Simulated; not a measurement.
# Hf₂CO₂: electron bands

A single layer of Hf₂CO₂ with a hexagonal cell, 4.6 Å from its lowest to its highest nuclei, with a = 3.261 Å in the plane. These bands were computed with PBE (a plane-wave cutoff of 420 eV and 6 × 6 × 1 k-points). Dots are the computed points. Zero is the top of the valence band.

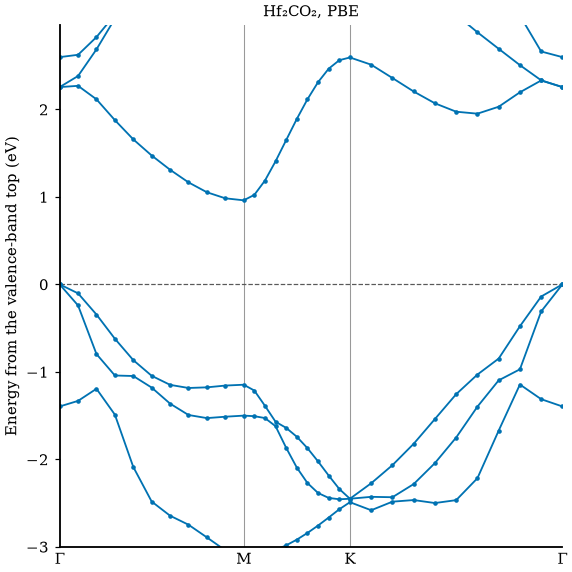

On the lines shown, the highest filled state is at Γ, the lowest empty one at M. The gap between them is 0.96 eV and indirect; the smallest vertical gap is 2.11 eV, at M. Gaps from PBE tend to fall short of measured ones, often by a third or more. Spin–orbit coupling is left out.

| point | highest filled (eV) | lowest empty (eV) | difference (eV) |
| --- | --- | --- | --- |
| Γ | 0.00 | 2.26 | 2.26 |
| M | −1.15 | 0.96 | 2.11 |
| K | −2.45 | 2.59 | 5.04 |

The run (SCF and bands, PBE, Hf2CO2, 5 atoms, k-mesh 6×6×1, cutoff 420 eV) took 8.3 s on 4 threads of Arm Neoverse V1, shared host.
